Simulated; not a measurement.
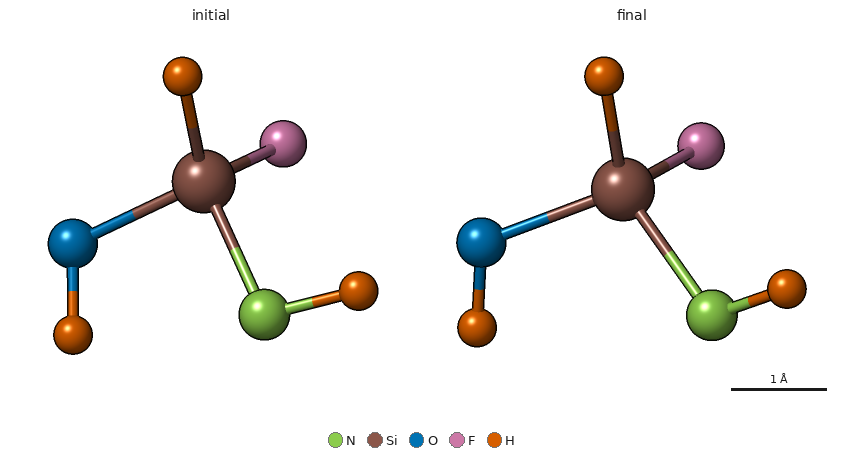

The structure of SiNH₃OF (multiplicity 2) before (left) and after (right) a relaxation, at one scale.

A ball-and-stick model, seen at a tilt.

The run prepares the start of a later molecular dynamics calculation, from a guessed geometry.

All numbers below come from UKS PBE0/def2-SVP. Set-up: collinear spin; force threshold 0.02 eV/Å; at most 40 steps.

What changed between the two?

Answer. The energy falls by 44.5 kJ/mol in 15 accepted moves (20 points after the start). Largest force component: 3 eV/Å at the start, 0.013 eV/Å at the end. The line search rejected the trial steps at points 4, 8, 10, 12, 19 of the run, counted from 0. The largest move after the best rigid fit is that of an H atom, 0.36 Å. Largest moves by element: H 0.36 Å, N 0.28 Å, O 0.23 Å, Si 0.09 Å, F 0.07 Å. Near-neighbour distances that change, for instance: F–Si 1.539 → 1.621 Å, H–N 1.080 → 1.027 Å, N–Si 1.702 → 1.754 Å, O–Si 1.623 → 1.640 Å. Among the angles between lasting bonds that change: N–Si–O 97.4° → 108.6°, Si–N–H 106.9° → 115.3°, O–Si–H 113.2° → 106.9°. Among other motions, groups turn about O–Si by about 35°, N–Si by about 25°. Cost: 83 s on 2 threads of Arm Neoverse N1, on a shared host, peak memory 0.18 GiB.
